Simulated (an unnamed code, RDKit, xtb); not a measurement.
# Isomers of C4H10SSi, a sample narrowed down, part 2 of 2

Which of a sample of isomers of C4H10SSi is the most stable in the gas at 298.15 K, and what are its properties? The sample is small against all isomers, and the most stable one of this formula need not be in it.

xtb, the unnamed code and PySCF; isolated molecules. The steps go on from the part before.

### Step 9. Last filter: a higher level

Single points at CCSD(T)/def2-SVP + MP2/def2-TZVPP - MP2/def2-SVP on the refined geometries decide the order.

c073a, CCSD(T)/def2-SVP:

The input, input.yaml:

```yaml
crystal:
  periodic: [false, false, false]
  atoms:
    - {symbol: C, position_ang: [0.794592, -0.501948, 0.166302]}
    - {symbol: C, position_ang: [0.550699, 1.008187, 0.381612]}
    - {symbol: C, position_ang: [-0.955491, 1.233177, 0.630045]}
    - {symbol: C, position_ang: [-1.758203, 0.518421, -0.480686]}
    - {symbol: S, position_ang: [-0.367676, -1.422829, -2.949594]}
    - {symbol: Si, position_ang: [-0.730967, -1.052745, -0.841796]}
    - {symbol: H, position_ang: [0.168782, -0.189151, -3.172296]}
    - {symbol: H, position_ang: [-1.347654, -2.343122, -0.377886]}
    - {symbol: H, position_ang: [1.761445, -0.731480, -0.322815]}
    - {symbol: H, position_ang: [0.784628, -1.040054, 1.139706]}
    - {symbol: H, position_ang: [1.163215, 1.417626, 1.212471]}
    - {symbol: H, position_ang: [0.852972, 1.567054, -0.532869]}
    - {symbol: H, position_ang: [-1.198565, 2.315209, 0.688283]}
    - {symbol: H, position_ang: [-1.223149, 0.799202, 1.619137]}
    - {symbol: H, position_ang: [-2.810638, 0.313055, -0.201290]}
    - {symbol: H, position_ang: [-1.787944, 1.133096, -1.406365]}
basis:
  gaussian: {orbitals: def2-SVP}
correlation: {method: ccsd_t, frozen_orbitals: {S: 5, C: 1, H: 0, Si: 5}}
```

Launch:

```bash
dft run input.yaml --threads 4 --pin off --max-ram 7830MiB --events-out events.jsonl --progress --plain --runs-dir runs
```

Output, shortened:

```text
Warning: RAYON_NUM_THREADS=4 ignored (pool sized by the plan → 4); use --threads N
Functional definition: HF
  name "HF"
[...]
1437 factors; integrals over basis functions are off by at most 1.2e-3 eV
[...]
mean field -22951.94075449 eV, -843.4682653433 hartree, gradient 1.7e-6 eV, S^2 0.000000; 0 other end points of the search recorded, 0 dependent functions left out
14 core orbitals not correlated: weight in the atoms' cores, before any rotation towards them, 1.000 or more for the frozen orbitals, at most 0.000 for the correlated occupied ones
reference -22951.94075449 eV, -843.4682653433 hartree; 18, 18 occupied and 110, 110 virtual orbitals, 1437 factors
second order -21.66027373 eV of doubles, -0.00000000 eV of singles
cycle   1  -23.05500931 eV  change    -1.4e0 eV  update   9.8e-2
[...]
cycle   8  -23.76656397 eV  change   -7.6e-6 eV  update   2.3e-5
perturbative correction -0.76823829 eV, -0.0282322365 hartree
Total energy: -22976.47555675 eV, -844.3699026962 hartree
```

Run time: 18 s. Hardware: 4 threads of Arm Neoverse V2, shared host; peak memory 1.1 GiB.

### Step 10. c073a at MP2/def2-TZVPP

Edit input.yaml of step 9 so:

```diff
@@ -20,3 +20,8 @@
 basis:
-  gaussian: {orbitals: def2-SVP}
-correlation: {method: ccsd_t, frozen_orbitals: {S: 5, C: 1, H: 0, Si: 5}}
+  gaussian:
+    orbitals: def2-TZVPP
+magnetization:
+  spin_polarized: false
+correlation:
+  method: mp2
+  frozen_orbitals: {S: 5, C: 1, H: 0, Si: 5}
```

Launch:

```bash
dft run input.yaml --threads 4 --pin off --max-ram 7830MiB --events-out events.jsonl --progress --plain --runs-dir runs
```

Output:

```text
Warning: RAYON_NUM_THREADS=4 ignored (pool sized by the plan → 4); use --threads N
[... 2 set-up lines as earlier in the session ...]
  exchange = exact_x
  correlation = 0
2001 factors; integrals over basis functions are off by at most 1.0e-3 eV
mean field evaluation 1: about -22958.0357 eV, gradient 4.0e1 eV
mean field evaluation 2: about -22958.3687 eV, gradient 4.0e1 eV
mean field evaluation 4: about -22963.0089 eV, gradient 5.0e0 eV
mean field evaluation 8: about -22963.1060 eV, gradient 3.0e-1 eV
mean field -22963.10651734 eV, -843.8785995598 hartree, gradient 5.2e-6 eV, S^2 0.000000; 0 other end points of the search recorded, 0 dependent functions left out
14 core orbitals not correlated: weight in the atoms' cores, before any rotation towards them, 1.000 or more for the frozen orbitals, at most 0.000 for the correlated occupied ones
reference -22963.10651734 eV, -843.8785995598 hartree; 18, 18 occupied and 316, 316 virtual orbitals, 2001 factors
second order -26.97089627 eV of doubles, -0.00000000 eV of singles
Total energy: -22990.07741361 eV, -844.8697617161 hartree
```

Wall time 7.8 s (4 threads of Arm Neoverse V2, shared host); peak memory 1.3 GiB.

### Step 11. c048a at CCSD(T)/def2-SVP

The input, input.yaml:

```yaml
basis:
  gaussian:
    orbitals: def2-SVP
crystal:
  periodic: [false, false, false]
  atoms:
    - {symbol: C, position_ang: [0.055177, -0.750512, 1.556374]}
    - {symbol: C, position_ang: [-1.424167, -2.115986, -0.788434]}
    - {symbol: C, position_ang: [-2.771056, 0.455067, 0.599498]}
    - {symbol: C, position_ang: [-2.457367, 1.668311, -0.316569]}
    - {symbol: S, position_ang: [-0.802266, 1.239483, -1.098242]}
    - {symbol: Si, position_ang: [-1.183556, -0.501713, 0.156393]}
    - {symbol: H, position_ang: [-0.294306, -1.537799, 2.257490]}
    - {symbol: H, position_ang: [1.040820, -1.067153, 1.156759]}
    - {symbol: H, position_ang: [0.201458, 0.189833, 2.123403]}
    - {symbol: H, position_ang: [-1.792162, -2.917252, -0.113091]}
    - {symbol: H, position_ang: [-0.465693, -2.459474, -1.229744]}
    - {symbol: H, position_ang: [-2.152949, -1.984300, -1.612275]}
    - {symbol: H, position_ang: [-3.711571, -0.060726, 0.319516]}
    - {symbol: H, position_ang: [-2.849297, 0.736950, 1.668821]}
    - {symbol: H, position_ang: [-3.206749, 1.815766, -1.119167]}
    - {symbol: H, position_ang: [-2.357226, 2.622184, 0.238057]}
correlation:
  method: ccsd_t
  frozen_orbitals: {S: 5, C: 1, H: 0, Si: 5}
```

Launch:

```bash
dft run input.yaml --threads 4 --pin off --max-ram 7830MiB --events-out events.jsonl --progress --plain --runs-dir runs
```

Output, shortened:

```text
Warning: RAYON_NUM_THREADS=4 ignored (pool sized by the plan → 4); use --threads N
[... 2 set-up lines as earlier in the session ...]
[...]
1436 factors; integrals over basis functions are off by at most 9.6e-4 eV
[...]
mean field -22951.79331267 eV, -843.4628469564 hartree, gradient 2.5e-6 eV, S^2 0.000000; 0 other end points of the search recorded, 0 dependent functions left out
14 core orbitals not correlated: weight in the atoms' cores, before any rotation towards them, 1.000 or more for the frozen orbitals, at most 0.000 for the correlated occupied ones
reference -22951.79331267 eV, -843.4628469564 hartree; 18, 18 occupied and 110, 110 virtual orbitals, 1436 factors
second order -21.64287049 eV of doubles, -0.00000000 eV of singles
cycle   1  -23.00141076 eV  change    -1.4e0 eV  update   9.9e-2
[...]
cycle   8  -23.71061193 eV  change   -9.1e-6 eV  update   3.6e-5
perturbative correction -0.77430873 eV, -0.0284553211 hartree
Total energy: -22976.27823333 eV, -844.3626511941 hartree
```

Run time: 18 s. Hardware: 4 threads of Arm Neoverse V2, shared host; peak memory 1.1 GiB.

### Step 12. The ranking

Energies in kcal/mol from c048a; G adds the thermal terms to the CCSD(T)/def2-SVP + MP2/def2-TZVPP - MP2/def2-SVP energy. The columns left of the relaxed level are at the tight-binding geometries.

| label | SMILES | spin | GFN2-xTB | HF/STO-3G | r2SCAN-D4/def2-SVP | PBE-D3(BJ)/def2-SVP | HF/def2-SVP | MP2/def2-SVP | CCSD(T)/def2-SVP + MP2/def2-TZVPP - MP2/def2-SVP | G | share at equilibrium | T1 |
| --- | --- | --- | --- | --- | --- | --- | --- | --- | --- | --- | --- | --- |
| c048a | C[Si]1(C)CCS1 | singlet | 0.0 | 0.0 | 0.0 | 0.0 | 0.0 | 0.0 | 0.0 | 0.0 | 79.6 % | 0.009 |
| c073a | S[SiH]1CCCC1 | singlet | -18.4 | -3.5 | -2.0 | -1.5 | -3.4 | -3.8 | 0.5 | 0.8 | 20.4 % | 0.009 |
| c436a | C[C@@H]1C[SiH2]CS1 | singlet | 0.0 | 11.9 | 21.1 | 20.8 | 22.3 | 18.8 | 22.5 | 22.3 | < 0.1 % | 0.010 |

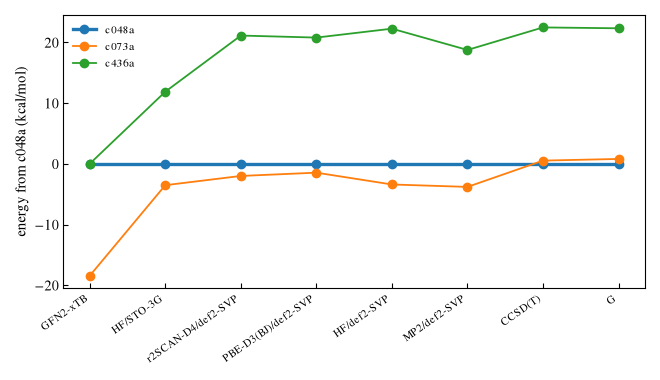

The finalists at each level, measured from c048a.

Lowest found: c048a, `C[Si]1(C)CCS1`, a singlet. Bond lengths: C3–C4 1.552 Å, C4–S5 1.880 Å, C1–Si6 1.886 Å, C2–Si6 1.886 Å, C3–Si6 1.906 Å, S5–Si6 2.180 Å, C1–H7 1.111 Å, C1–H8 1.110 Å, C1–H9 1.108 Å, C2–H10 1.111 Å, C2–H11 1.110 Å, C2–H12 1.108 Å, C3–H13 1.109 Å, C3–H14 1.109 Å, C4–H15 1.108 Å, C4–H16 1.108 Å. Some angles: C3–C4–S5 104.2°, C4–C3–Si6 95.0°, C4–S5–Si6 77.8°, C1–Si6–C2 110.0°, C1–Si6–C3 116.2°, C1–Si6–S5 114.7°, C2–Si6–C3 116.1°, C2–Si6–S5 114.7°, C3–Si6–S5 83.0°, C3–C4–H15 113.3°.

```xyz
16

C     0.0552   -0.7505    1.5564
C    -1.4242   -2.1160   -0.7884
C    -2.7711    0.4551    0.5995
C    -2.4574    1.6683   -0.3166
S    -0.8023    1.2395   -1.0982
Si   -1.1836   -0.5017    0.1564
H    -0.2943   -1.5378    2.2575
H     1.0408   -1.0672    1.1568
H     0.2015    0.1898    2.1234
H    -1.7922   -2.9173   -0.1131
H    -0.4657   -2.4595   -1.2297
H    -2.1529   -1.9843   -1.6123
H    -3.7116   -0.0607    0.3195
H    -2.8493    0.7369    1.6688
H    -3.2067    1.8158   -1.1192
H    -2.3572    2.6222    0.2381
```

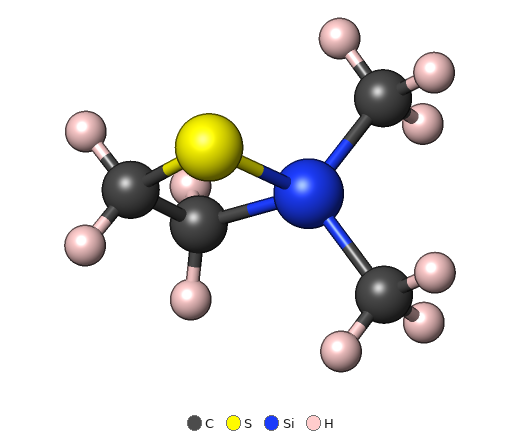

The lowest structure found, seen from a chosen angle (carbon dark grey, sulfur yellow, silicon blue, hydrogen pink).

### Step 13. Summary of results

This closing draws on all 2 parts.

```
                                 quantity                                                                     value
                   lowest structure found                                                    C[Si]1(C)CCS1, singlet
                            next finalist                           S[SiH]1CCCC1, singlet, 0.8 kcal/mol higher in G
share at equilibrium, among the finalists                                                                    79.6 %
                                   funnel  38 starts, 34 minima at GFN2-xTB, 19 screening runs, 3 relaxed, 3 ranked
```

The lowest structure found is `C[Si]1(C)CCS1`. Its margin of 0.8 kcal/mol is inside the likely error of CCSD(T)/def2-SVP + MP2/def2-TZVPP - MP2/def2-SVP with harmonic terms (about 1.5 kcal/mol), so the order of the first two is not settled. GFN2-xTB, HF/STO-3G, r2SCAN-D4/def2-SVP, PBE-D3(BJ)/def2-SVP, HF/def2-SVP and MP2/def2-SVP favour the singlet S[SiH]1CCCC1. 8 minima inside the window were never screened. Lowest found is not proven lowest: the search is finite, and each finalist counts with one conformer. Only 14 drawn patterns were tried, so whole families of isomers are missing, and the result ranks this sample alone. The lowest isomer need not be the one that is made and kept in a bottle, which depends on barriers.
